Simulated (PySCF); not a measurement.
Single-point calculation of C2H7P (charge +1)

C2H7P (dimethylphosphine), charge +1, multiplicity 2, computed with M06-2X/6-311+G**, UKS (PySCF 2.14.0).

The geometry is that of the parent species in another charge or spin state. The geometry comes from this level: PBE0-D4/def2-TZVP.

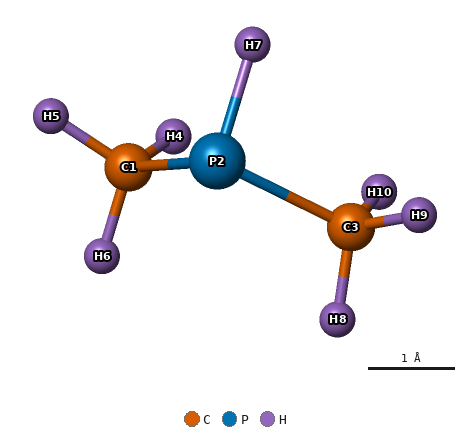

The input geometry (ball-and-stick view, seen at a tilt; atoms are numbered from 1 in the order of the input).

Results in brief

```json
{"quantity": "outcome", "value": "converged"}
{"quantity": "total energy", "value": "−421.402348 hartree"}
{"quantity": "basis functions", "value": "116"}
{"quantity": "⟨S²⟩", "value": "0.753"}
{"quantity": "hardware", "value": "1 thread of Arm Neoverse V1, 24 GiB of memory available, shared host"}
{"quantity": "wall time", "value": "2.5 min"}
{"quantity": "peak memory", "value": "0.71 GiB"}
```

The record of the run, not the program, notes: dipole of an ion depends on the origin.

The input (run.py)
```python
from pyscf import gto, dft

system = gto.Mole()
system.atom = [
    ('C', (-0.939890, 0.562750, -0.912230)),
    ('P', (0.641740, 0.851990, -0.010090)),
    ('C', (0.649850, -0.610720, 1.112180)),
    ('H', (-1.045210, -0.461770, -1.274720)),
    ('H', (-1.003490, 1.248870, -1.759000)),
    ('H', (-1.773550, 0.787080, -0.243020)),
    ('H', (1.509100, 0.316840, -1.001430)),
    ('H', (-0.090800, -0.454900, 1.899770)),
    ('H', (1.627440, -0.693200, 1.591080)),
    ('H', (0.424820, -1.546950, 0.597430)),
]
system.verbose = 3
system.basis = '6-311+g**'
system.charge = 1
system.max_memory = 1860
system.spin = 1
system.build()

mf = dft.UKS(system, xc='m06-2x')
mf.grids.level = 5
mf.conv_tol = 1e-10
mf.kernel()
if not mf.converged:
    mf = mf.newton().run(mf.mo_coeff, mf.mo_occ)

etot = mf.e_tot
print('E = %.10f Eh' % etot)
```

Run as:
```bash
OMP_NUM_THREADS=1 python run.py
```

What the program printed
```
WARN: HOMO -0.269245948097965 >= LUMO -0.269245948097971

converged SCF energy = -421.402348320485  <S^2> = 0.75264424  2S+1 = 2.0026425
E = -421.4023483205 Eh
```
